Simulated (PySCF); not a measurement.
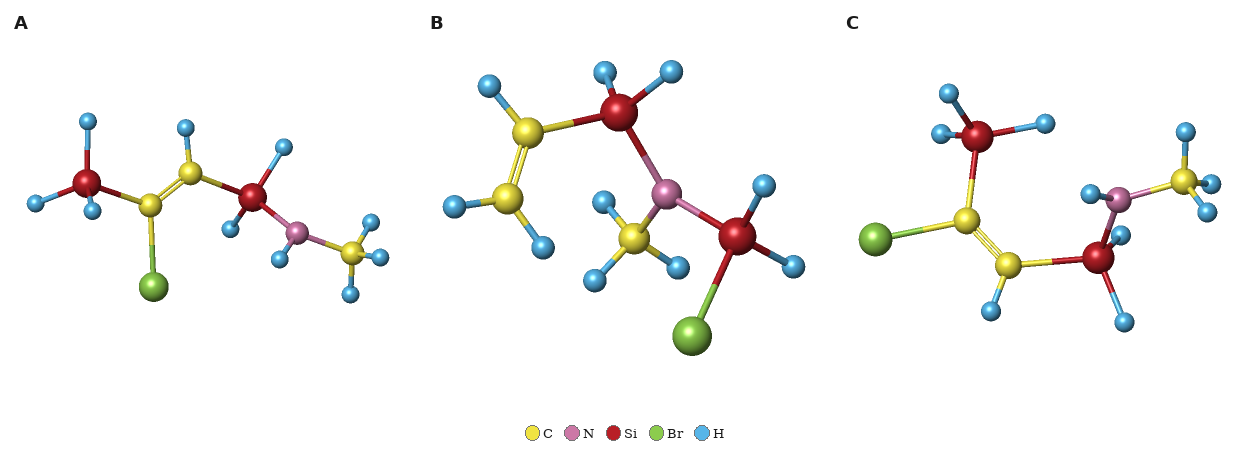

(Drawn from a calculation with PySCF.)

```xyz
17
charge 0, multiplicity 1
C    -3.1634   -0.3166   -0.5260
N    -1.7275   -0.2095   -0.4161
Si   -0.9699    0.9025    0.6502
C     0.8785    0.7936    0.2854
C     1.6935   -0.2161    0.5499
Si    3.5504   -0.3707    0.2233
Br    0.9743   -1.8098    1.3727
H    -3.5983   -0.9569    0.2485
H    -3.5970    0.6759   -0.4272
H    -3.4339   -0.7207   -1.5033
H    -1.2843   -1.1055   -0.5610
H    -1.1740    0.6969    2.0952
H    -1.4497    2.2326    0.2669
H     1.3455    1.6589   -0.1667
H     4.2090   -0.6125    1.5067
H     3.9955    0.8802   -0.3887
H     3.7441   -1.5103   -0.6733
```

**Which picture belongs to the input above?**

A. The file holds C3H10BrNSi2, `CN[SiH2]/C=C(/[SiH3])Br`.

Timing: 3 timed runs behind this (inputs of 17 atoms) took 97 s to 1.8 min of wall time each, on one thread of Intel Xeon at 2.7 GHz. The hosts were shared with other jobs, which can slow a run.
